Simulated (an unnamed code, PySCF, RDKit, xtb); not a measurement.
# [CH8AlN2]+: from the formula to a structure, part 2 of 3

Task: start from the formula [CH8AlN2]+ (charge +1), draw up candidate structures, narrow them down in stages, and characterise the one that lies lowest at 298.15 K.

xtb, the unnamed code and PySCF; isolated molecules.

### Step 8. Harmonic analysis of the finalists

The lowest few in one piece go on as finalists (c543b, c917a drop out). Harmonic vibrations at r2SCAN-D4/def2-SVP test each finalist and give the zero-point energy and the thermal terms. The first, c566a:

input.yaml reads:

```yaml
crystal:
  periodic: [false, false, false]
  atoms:
    - symbol: C
      position_ang: [-0.527954, -1.466535, 2.228998]
    - symbol: Al
      position_ang: [-2.063558, -0.672088, 1.405337]
    - symbol: "N"
      position_ang: [-3.805286, -0.772045, 1.480970]
    - symbol: N
      position_ang: [-1.604361, 0.703577, 0.022946]
    - symbol: H
      position_ang: [0.117782, -1.981634, 1.497656]
    - symbol: H
      position_ang: [0.099278, -0.721843, 2.747790]
    - symbol: H
      position_ang: [-0.829466, -2.215541, 2.979225]
    - symbol: H
      position_ang: [-4.290286, -1.406587, 2.114318]
    - symbol: H
      position_ang: [-4.505181, -0.257475, 0.952323]
    - symbol: H
      position_ang: [-2.423313, 1.133251, -0.424950]
    - symbol: H
      position_ang: [-1.050829, 1.481957, 0.404854]
    - symbol: H
      position_ang: [-1.031591, 0.322950, -0.742029]
basis:
  gaussian: {orbitals: def2-SVP}
total_charge: 1
hamiltonian: {xc: r2scan, dispersion: d4}
scf: {lower_state_search: off}
phonons: {}
```

Run with:

```console
$ dft run input.yaml --threads 2 --pin off --max-ram 4350MiB --events-out events.jsonl --progress --plain --runs-dir runs
```

What it wrote (excerpt; [...] marks lines left out):

```text
Warning: RAYON_NUM_THREADS=2 ignored (pool sized by the plan → 2); use --threads N
Functional definition: r2SCAN
  name "r2SCAN"
[...]
1159 factors; their error is unknown
[...]
mean field -10732.11747332 eV, -394.3980426541 hartree, gradient 3.6e-6 eV, S^2 0.000000; 0 other end points of the search recorded, 0 dependent functions left out
[...]
reference -10732.11748469 eV, -394.3980430719 hartree; 20, 20 occupied and 80, 80 virtual orbitals, 1159 factors
[...]
Atom 11 at    -1.031591     0.322950    -0.742029 Å, force    -0.000947     0.000745     0.001485 eV/Å
Dipole moment:     0.086218     0.669400    -0.674217 e Å
Vibrations: 47.61 70.92 151.84 166.20 186.86 326.06 473.94 543.06 575.19 631.32 637.57 712.52 724.27 728.11 929.41 1226.12 1341.23 1408.42 1413.26 1541.49 1622.04 1626.22 3034.53 3133.56 3145.12 3416.94 3512.13 3525.02 3566.40 3649.14 cm⁻¹, zero-point energy 2.731776 eV
Checks for a lower state left out: stability, starts, cluster_reference, orbital_swaps, neighbouring_geometries, increment
```

It took 56 s on 2 threads of Intel Xeon 6975P-C (Granite Rapids), shared host.

### Step 9. Thermal terms of the finalists

At 298.15 K and 1 atm, ideal gas, rigid rotor and harmonic oscillator:

```
label                  SMILES     spin  point group  lowest mode (cm⁻¹)  zero-point (kcal/mol)  G − E (kcal/mol)
c566a  [CH3][Al]([NH2])[NH3+]  singlet           Cs                  48                   63.0              42.9
c850a       C[NH2+][AlH][NH2]  singlet           Cs                  70                   63.2              44.3
c850b       C[NH2+][AlH][NH2]  singlet           C1                  28                   63.1              43.2
```

Chiral structures get −RT ln 2 for their mirror image.

### Step 10. Last filter: a higher level

Each finalist gets a single point at CCSD(T)/def2-SVP + MP2/def2-TZVPP - MP2/def2-SVP.

c566a, CCSD(T)/def2-SVP:

input.yaml reads:

```yaml
crystal:
  periodic: [false, false, false]
  atoms:
    - {symbol: C, position_ang: [-0.527954, -1.466535, 2.228998]}
    - {symbol: Al, position_ang: [-2.063558, -0.672088, 1.405337]}
    - {symbol: "N", position_ang: [-3.805286, -0.772045, 1.480970]}
    - {symbol: N, position_ang: [-1.604361, 0.703577, 0.022946]}
    - {symbol: H, position_ang: [0.117782, -1.981634, 1.497656]}
    - {symbol: H, position_ang: [0.099278, -0.721843, 2.747790]}
    - {symbol: H, position_ang: [-0.829466, -2.215541, 2.979225]}
    - {symbol: H, position_ang: [-4.290286, -1.406587, 2.114318]}
    - {symbol: H, position_ang: [-4.505181, -0.257475, 0.952323]}
    - {symbol: H, position_ang: [-2.423313, 1.133251, -0.424950]}
    - {symbol: H, position_ang: [-1.050829, 1.481957, 0.404854]}
    - {symbol: H, position_ang: [-1.031591, 0.322950, -0.742029]}
basis:
  gaussian:
    orbitals: def2-SVP
total_charge: 1
correlation:
  method: ccsd_t
  frozen_orbitals: {"N": 1, H: 0, C: 1, Al: 5}
```

Run with:

```console
$ dft run input.yaml --threads 2 --pin off --max-ram 4350MiB --events-out events.jsonl --progress --plain --runs-dir runs
```

What it wrote (excerpt; [...] marks lines left out):

```text
Warning: RAYON_NUM_THREADS=2 ignored (pool sized by the plan → 2); use --threads N
Functional definition: HF
  name "HF"
[...]
1012 factors; integrals over basis functions are off by at most 8.8e-4 eV
[...]
mean field -10694.83704682 eV, -393.0280122497 hartree, gradient 9.3e-7 eV, S^2 0.000000; 0 other end points of the search recorded, 0 dependent functions left out
8 core orbitals not correlated: weight in the atoms' cores, before any rotation towards them, 1.000 or more for the frozen orbitals, at most 0.000 for the correlated occupied ones
reference -10694.83704682 eV, -393.0280122497 hartree; 12, 12 occupied and 80, 80 virtual orbitals, 1012 factors
second order -15.16143207 eV of doubles, -0.00000000 eV of singles
cycle   1  -15.96176797 eV  change   -8.0e-1 eV  update   7.9e-2
[...]
cycle   9  -16.41676217 eV  change    5.6e-6 eV  update   1.3e-5
perturbative correction -0.41175674 eV, -0.0151317811 hartree
Total energy: -10711.66556572 eV, -393.6464489127 hartree
```

Wall time 2.9 s (2 threads of Intel Xeon 6975P-C (Granite Rapids), shared host).

### Step 11. c566a at MP2/def2-TZVPP

Edit input.yaml of step 10 so:

```diff
@@ -6,3 +6,3 @@
     - {symbol: "N", position_ang: [-3.805286, -0.772045, 1.480970]}
-    - {symbol: N, position_ang: [-1.604361, 0.703577, 0.022946]}
+    - {symbol: "N", position_ang: [-1.604361, 0.703577, 0.022946]}
     - {symbol: H, position_ang: [0.117782, -1.981634, 1.497656]}
@@ -16,7 +16,4 @@
 basis:
-  gaussian:
-    orbitals: def2-SVP
+  gaussian: {orbitals: def2-TZVPP}
 total_charge: 1
-correlation:
-  method: ccsd_t
-  frozen_orbitals: {"N": 1, H: 0, C: 1, Al: 5}
+correlation: {method: mp2, frozen_orbitals: {"N": 1, H: 0, C: 1, Al: 5}}
```

Run with:

```console
$ dft run input.yaml --threads 2 --pin off --max-ram 4350MiB --events-out events.jsonl --progress --plain --runs-dir runs
```

What it wrote (excerpt; [...] marks lines left out):

```text
Warning: RAYON_NUM_THREADS=2 ignored (pool sized by the plan → 2); use --threads N
[... 2 set-up lines as earlier in the session ...]
[...]
1426 factors; integrals over basis functions are off by at most 7.8e-4 eV
[...]
mean field -10702.00550622 eV, -393.2914482737 hartree, gradient 2.4e-6 eV, S^2 0.000000; 0 other end points of the search recorded, 0 dependent functions left out
8 core orbitals not correlated: weight in the atoms' cores, before any rotation towards them, 1.000 or more for the frozen orbitals, at most 0.000 for the correlated occupied ones
reference -10702.00550622 eV, -393.2914482737 hartree; 12, 12 occupied and 227, 227 virtual orbitals, 1426 factors
second order -18.72182040 eV of doubles, -0.00000000 eV of singles
Total energy: -10720.72732662 eV, -393.9794624833 hartree
```

It took 2.6 s on 2 threads of Intel Xeon 6975P-C (Granite Rapids), shared host.

### Step 12. c850a at CCSD(T)/def2-SVP

input.yaml reads:

```yaml
crystal:
  periodic: [false, false, false]
  atoms:
    - symbol: C
      position_ang: [-0.218139, -0.011146, 0.912830]
    - symbol: Al
      position_ang: [-2.922603, -0.125472, -0.340565]
    - symbol: N
      position_ang: [-1.121453, -0.850315, 0.060649]
    - symbol: N
      position_ang: [-3.138389, 1.436120, 0.403613]
    - symbol: H
      position_ang: [-0.698055, 0.157616, 1.885314]
    - symbol: H
      position_ang: [-0.050120, 0.952678, 0.415507]
    - symbol: H
      position_ang: [0.744691, -0.516288, 1.064000]
    - symbol: H
      position_ang: [-1.225366, -1.778582, 0.494951]
    - symbol: H
      position_ang: [-0.643168, -1.063229, -0.826492]
    - symbol: H
      position_ang: [-3.760803, -1.093366, -1.228535]
    - symbol: H
      position_ang: [-4.000666, 1.972611, 0.313261]
    - symbol: H
      position_ang: [-2.488298, 1.968983, 0.975618]
basis:
  gaussian:
    orbitals: def2-SVP
total_charge: 1
correlation:
  method: ccsd_t
  frozen_orbitals: {"N": 1, H: 0, C: 1, Al: 5}
```

Run with:

```console
$ dft run input.yaml --threads 2 --pin off --max-ram 4350MiB --events-out events.jsonl --progress --plain --runs-dir runs
```

What it wrote (excerpt; [...] marks lines left out):

```text
Warning: RAYON_NUM_THREADS=2 ignored (pool sized by the plan → 2); use --threads N
[... 2 set-up lines as earlier in the session ...]
[...]
1008 factors; integrals over basis functions are off by at most 1.3e-3 eV
[...]
mean field -10694.16681909 eV, -393.0033818348 hartree, gradient 2.5e-6 eV, S^2 0.000000; 0 other end points of the search recorded, 0 dependent functions left out
8 core orbitals not correlated: weight in the atoms' cores, before any rotation towards them, 1.000 or more for the frozen orbitals, at most 0.000 for the correlated occupied ones
reference -10694.16681909 eV, -393.0033818348 hartree; 12, 12 occupied and 80, 80 virtual orbitals, 1008 factors
second order -15.05538819 eV of doubles, -0.00000000 eV of singles
cycle   1  -15.87813304 eV  change   -8.2e-1 eV  update   8.3e-2
[...]
cycle   9  -16.37941188 eV  change    1.2e-6 eV  update   1.4e-5
perturbative correction -0.41156166 eV, -0.0151246121 hartree
Total energy: -10710.95779263 eV, -393.6204387311 hartree
```

Run time: 3.3 s. Hardware: 2 threads of Intel Xeon 6975P-C (Granite Rapids), shared host.

### Step 13. The ranking

Energies in kcal/mol from c566a; G adds the thermal terms to the CCSD(T)/def2-SVP + MP2/def2-TZVPP - MP2/def2-SVP energy. The columns left of the relaxed level are at the tight-binding geometries.

```
label                  SMILES     spin  GFN2-xTB  HF/STO-3G  r2SCAN-D4/def2-SVP  r2SCAN-D4/def2-SVP, relaxed  HF/def2-SVP  MP2/def2-SVP  CCSD(T)/def2-SVP + MP2/def2-TZVPP - MP2/def2-SVP     G  share at equilibrium     T1
c566a  [CH3][Al]([NH2])[NH3+]  singlet       0.0        0.0                 0.0                          0.0          0.0           0.0                                               0.0   0.0               100.0 %  0.011
c850b       C[NH2+][AlH][NH2]  singlet      -4.6        9.4                15.8                         19.4         15.2          17.9                                              18.9  19.1               < 0.1 %  0.012
c850a       C[NH2+][AlH][NH2]  singlet      -2.9        6.0                12.9                         19.4         15.5          17.9                                              18.9  20.3               < 0.1 %  0.012
```

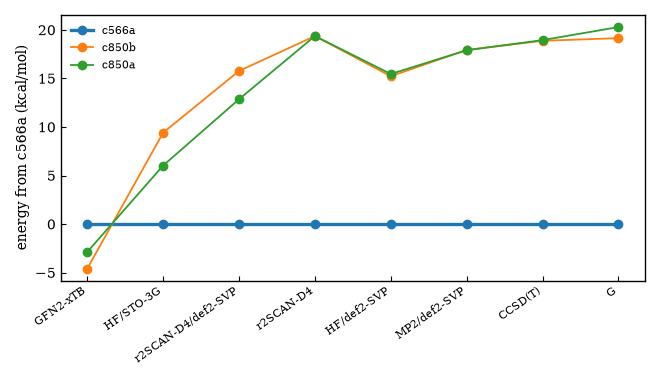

The finalists at each level, measured from c566a.

Lowest found: c566a, `[CH3][Al]([NH2])[NH3+]`, a singlet of point group Cs. Bond lengths: C1–Al2 1.915 Å, Al2–N3 1.746 Å, Al2–N4 2.004 Å, C1–H5 1.103 Å, C1–H6 1.103 Å, C1–H7 1.102 Å, N3–H8 1.019 Å, N3–H9 1.017 Å, N4–H10 1.028 Å, N4–H11 1.029 Å, N4–H12 1.029 Å. Some angles: C1–Al2–N3 139.2°, C1–Al2–N4 113.4°, N3–Al2–N4 107.3°, Al2–C1–H5 112.2°, Al2–C1–H6 112.2°, Al2–C1–H7 110.8°, Al2–N3–H8 122.5°, Al2–N3–H9 129.4°, Al2–N4–H10 113.9°, Al2–N4–H11 112.8°.

```xyz
12

C    -0.5280   -1.4665    2.2290
Al   -2.0636   -0.6721    1.4053
N    -3.8053   -0.7720    1.4810
N    -1.6044    0.7036    0.0229
H     0.1178   -1.9816    1.4977
H     0.0993   -0.7218    2.7478
H    -0.8295   -2.2155    2.9792
H    -4.2903   -1.4066    2.1143
H    -4.5052   -0.2575    0.9523
H    -2.4233    1.1333   -0.4249
H    -1.0508    1.4820    0.4049
H    -1.0316    0.3230   -0.7420
```

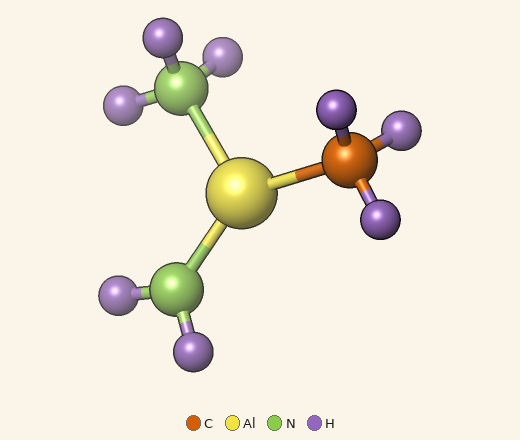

The lowest structure found, seen from a chosen angle (carbon orange, aluminium yellow, nitrogen green, hydrogen purple).

### Step 14. Density, orbitals and dipole (PBE0/def2-TZVPD)

input.yaml reads:

```yaml
crystal:
  periodic: [false, false, false]
  atoms:
    - {symbol: C, position_ang: [-0.527954, -1.466535, 2.228998]}
    - {symbol: Al, position_ang: [-2.063558, -0.672088, 1.405337]}
    - {symbol: "N", position_ang: [-3.805286, -0.772045, 1.480970]}
    - {symbol: N, position_ang: [-1.604361, 0.703577, 0.022946]}
    - {symbol: H, position_ang: [0.117782, -1.981634, 1.497656]}
    - {symbol: H, position_ang: [0.099278, -0.721843, 2.747790]}
    - {symbol: H, position_ang: [-0.829466, -2.215541, 2.979225]}
    - {symbol: H, position_ang: [-4.290286, -1.406587, 2.114318]}
    - {symbol: H, position_ang: [-4.505181, -0.257475, 0.952323]}
    - {symbol: H, position_ang: [-2.423313, 1.133251, -0.424950]}
    - {symbol: H, position_ang: [-1.050829, 1.481957, 0.404854]}
    - {symbol: H, position_ang: [-1.031591, 0.322950, -0.742029]}
basis:
  gaussian:
    orbitals: def2-TZVPD
hamiltonian:
  xc: {name: PBE0}
output: {forces: true, orbitals: {seedname: orbitals}}
total_charge: 1
```

Run with:

```console
$ dft run input.yaml --threads 2 --pin off --max-ram 4350MiB --events-out events.jsonl --progress --plain --runs-dir runs
```

What it wrote (excerpt; [...] marks lines left out):

```text
Warning: RAYON_NUM_THREADS=2 ignored (pool sized by the plan → 2); use --threads N
Functional definition: PBE0
  name "PBE0"
[...]
1234 factors; their error is unknown
[...]
mean field -10734.38823651 eV, -394.4814916619 hartree, gradient 9.7e-6 eV, S^2 0.000000; 0 other end points of the search recorded, 0 dependent functions left out
[...]
reference -10734.38827499 eV, -394.4814930763 hartree; 20, 20 occupied and 206, 206 virtual orbitals, 1234 factors
[...]
Atom 7 at    -4.290286    -1.406587     2.114318 Å, force     0.199027     0.219609    -0.218729 eV/Å
Atom 8 at    -4.505181    -0.257475     0.952323 Å, force     0.305637    -0.159713     0.165024 eV/Å
Atom 9 at    -2.423313     1.133251    -0.424950 Å, force     0.211740    -0.161030     0.166094 eV/Å
Atom 10 at    -1.050829     1.481957     0.404854 Å, force    -0.172970    -0.248164    -0.077657 eV/Å
Atom 11 at    -1.031591     0.322950    -0.742029 Å, force    -0.178572     0.077353     0.244520 eV/Å
Dipole moment:     0.149696     0.644547    -0.648227 e Å
```

Wall time 3.6 s (2 threads of Intel Xeon 6975P-C (Granite Rapids), shared host).

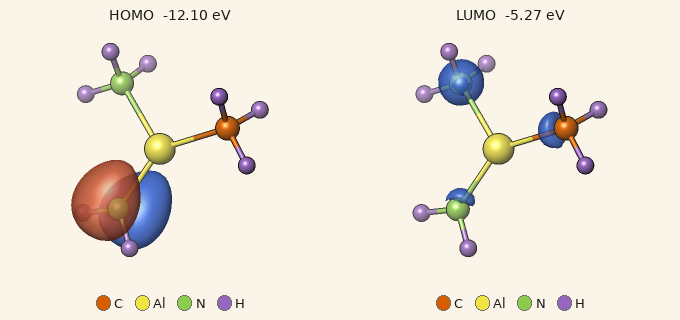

Frontier orbitals of this run, surfaces at ±0.2 Å^-3/2.

### Step 15. Frequencies after a tight-binding relaxation (GFN2-xTB)

start.xyz reads:

```xyz
12
c566a
C     -0.527954    -1.466535     2.228998
Al    -2.063558    -0.672088     1.405337
N     -3.805286    -0.772045     1.480970
N     -1.604361     0.703577     0.022946
H      0.117782    -1.981634     1.497656
H      0.099278    -0.721843     2.747790
H     -0.829466    -2.215541     2.979225
H     -4.290286    -1.406587     2.114318
H     -4.505181    -0.257475     0.952323
H     -2.423313     1.133251    -0.424950
H     -1.050829     1.481957     0.404854
H     -1.031591     0.322950    -0.742029
```

Run with:

```console
$ xtb start.xyz --gfn 2 --ohess tight --chrg 1
```

What it wrote (excerpt; [...] marks lines left out):

```text
[...]
         ::                     SUMMARY                     ::
         :::::::::::::::::::::::::::::::::::::::::::::::::::::
         :: total energy             -12.742354293904 Eh    ::
         :: gradient norm              0.000152153053 Eh/a0 ::
         :: HOMO-LUMO gap              3.896003677187 eV    ::
         ::.................................................::
         :: SCC energy               -12.910751028792 Eh    ::
         :: -> isotropic ES            0.121676168327 Eh    ::
         :: -> anisotropic ES         -0.010592449430 Eh    ::
         :: -> anisotropic XC         -0.002712039877 Eh    ::
         :: -> dispersion             -0.004034587285 Eh    ::
         :: repulsion energy           0.168396734889 Eh    ::
         :: add. restraining           0.000000000000 Eh    ::
         :: total charge               1.000000000000 e     ::
         :::::::::::::::::::::::::::::::::::::::::::::::::::::
[...]
          | TOTAL ENERGY              -12.742354293904 Eh   |
          | TOTAL ENTHALPY            -12.641150921320 Eh   |
          | TOTAL FREE ENERGY         -12.679850506893 Eh   |
          | GRADIENT NORM               0.000152146776 Eh/α |
[...]
```

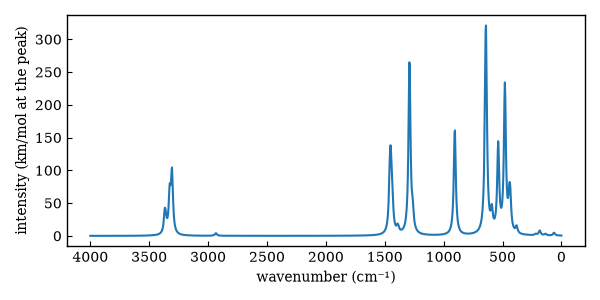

Harmonic infrared spectrum, unscaled, lines broadened by 10 cm⁻¹.

### Step 16. Electronic excitations (TD-PBE0/def2-SVPD)

An in-house driver calls PySCF's response routines at TD-PBE0/def2-SVPD; it has no typed input.

What it wrote:

```text
coarse grid: 9800 points
cycle   1  E = -394.1223327234  dE =  2.485e-01  |g| = 5.360e-01  |ddm| = 5.405e+00
cycle   2  E = -394.0571198170  dE =  6.521e-02  |g| = 7.450e-01  |ddm| = 1.468e+00
cycle   3  E = -394.1919342272  dE = -1.348e-01  |g| = 9.264e-02  |ddm| = 7.932e-01
cycle   4  E = -394.1937619879  dE = -1.828e-03  |g| = 3.345e-02  |ddm| = 1.340e-01
cycle   5  E = -394.1940451256  dE = -2.831e-04  |g| = 3.039e-03  |ddm| = 5.474e-02
cycle   6  E = -394.1940472533  dE = -2.128e-06  |g| = 8.247e-04  |ddm| = 7.228e-03
final grid: 88064 points
cycle   7  E = -394.2364528282  dE = -1.685e-05  |g| = 7.833e-03  |ddm| = 8.402e-02
cycle   8  E = -394.2364437753  dE =  9.053e-06  |g| = 1.013e-02  |ddm| = 1.665e-02
cycle   9  E = -394.2364670754  dE = -2.330e-05  |g| = 7.682e-04  |ddm| = 9.477e-03
cycle  10  E = -394.2364672142  dE = -1.388e-07  |g| = 1.302e-04  |ddm| = 8.456e-04
cycle  11  E = -394.2364672180  dE = -3.834e-09  |g| = 2.034e-05  |ddm| = 1.784e-04
cycle  12  E = -394.2364672181  dE = -8.004e-11  |g| = 9.938e-06  |ddm| = 3.995e-05
converged SCF energy = -394.2364672181

Static polarisability (au): isotropic 50.647, principal 43.364 50.714 57.864

Singlet excitations
state   eV       nm        f      main configurations
  1   5.8066    213.5   0.04076   H->L 0.97
  2   6.5365    189.7   0.10317   H->L+1 0.96
  3   7.1385    173.7   0.00339   H->L+2 0.73, H-1->L+1 0.23
  4   7.3089    169.6   0.14081   H-1->L 0.97
  5   7.3248    169.3   0.06274   H-1->L+1 0.75, H->L+2 0.23
  6   7.7667    159.6   0.00037   H->L+3 0.92
  7   8.5453    145.1   0.02066   H->L+5 0.86
  8   8.6288    143.7   0.09784   H-1->L+2 0.76, H->L+4 0.19

Triplet excitations (Tamm-Dancoff, eV): 5.2147 5.4477 6.6277
```

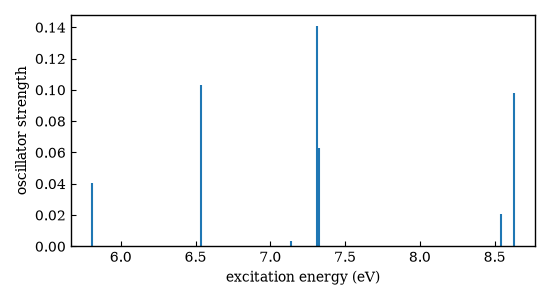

Vertical excitations as sticks.

The roots found:

```
excited state  energy (eV)  strength
            1        5.807    0.0408
            2        6.537    0.1032
            3        7.138    0.0034
            4        7.309    0.1408
            5        7.325    0.0627
            6        7.767    0.0004
            7        8.545    0.0207
            8        8.629    0.0978
```

### Step 17. NMR shieldings (GIAO PBE0/pcSseg-1)

An in-house driver calls PySCF's response routines at GIAO PBE0/pcSseg-1; it has no typed input.

What it wrote:

```text
coarse grid: 9800 points
cycle   1  E = -394.2917633888  dE =  2.840e-01  |g| = 5.570e-01  |ddm| = 2.878e+00
cycle   2  E = -394.2223896244  dE =  6.937e-02  |g| = 7.812e-01  |ddm| = 9.260e-01
cycle   3  E = -394.3647386573  dE = -1.423e-01  |g| = 9.652e-02  |ddm| = 5.570e-01
cycle   4  E = -394.3666747593  dE = -1.936e-03  |g| = 3.399e-02  |ddm| = 8.467e-02
cycle   5  E = -394.3669525438  dE = -2.778e-04  |g| = 3.374e-03  |ddm| = 2.315e-02
cycle   6  E = -394.3669548034  dE = -2.260e-06  |g| = 8.203e-04  |ddm| = 2.854e-03
final grid: 88064 points
cycle   7  E = -394.3811275003  dE = -1.614e-05  |g| = 8.096e-03  |ddm| = 1.304e-02
cycle   8  E = -394.3811181646  dE =  9.336e-06  |g| = 1.053e-02  |ddm| = 1.112e-02
cycle   9  E = -394.3811420775  dE = -2.391e-05  |g| = 7.873e-04  |ddm| = 6.221e-03
cycle  10  E = -394.3811422100  dE = -1.324e-07  |g| = 1.950e-04  |ddm| = 6.053e-04
cycle  11  E = -394.3811422179  dE = -7.937e-09  |g| = 3.364e-05  |ddm| = 1.260e-04
cycle  12  E = -394.3811422181  dE = -1.488e-10  |g| = 9.773e-06  |ddm| = 3.046e-05
converged SCF energy = -394.3811422181

GIAO shielding tensors (ppm)
atom      isotropic    diamagn.    paramagn.     s11        s22        s33       span
  0 C      201.285     253.765     -52.480    197.977    200.708    205.170      7.194
  1 Al     376.796     797.299    -420.503    238.019    330.834    561.535    323.516
  2 N      216.956     316.086     -99.131    166.430    229.211    255.226     88.796
  3 N      235.862     320.587     -84.724    228.790    234.519    244.277     15.487
  4 H       30.770      31.352      -0.582     25.892     27.458     38.960     13.068
  5 H       30.769      30.045       0.724     25.892     27.454     38.961     13.069
  6 H       30.649      26.076       4.574     25.435     27.230     39.283     13.848
  7 H       28.623      25.487       3.137     22.330     24.562     38.978     16.647
  8 H       28.933      27.818       1.116     22.506     25.063     39.231     16.726
  9 H       28.414      28.812      -0.398     21.588     24.466     39.187     17.598
 10 H       28.443      31.730      -3.287     22.585     23.667     39.077     16.492
 11 H       28.443      33.501      -5.058     22.582     23.671     39.076     16.494
```

Isotropic shieldings (absolute, not shifts):

```
atoms  shielding (ppm)
   C1            201.3
  Al2            376.8
   N3            217.0
   N4            235.9
   H5            30.77
   H6            30.77
   H7            30.65
   H8            28.62
   H9            28.93
  H10            28.41
  H11            28.44
  H12            28.44
```

(Continued in part 3 of 3.)
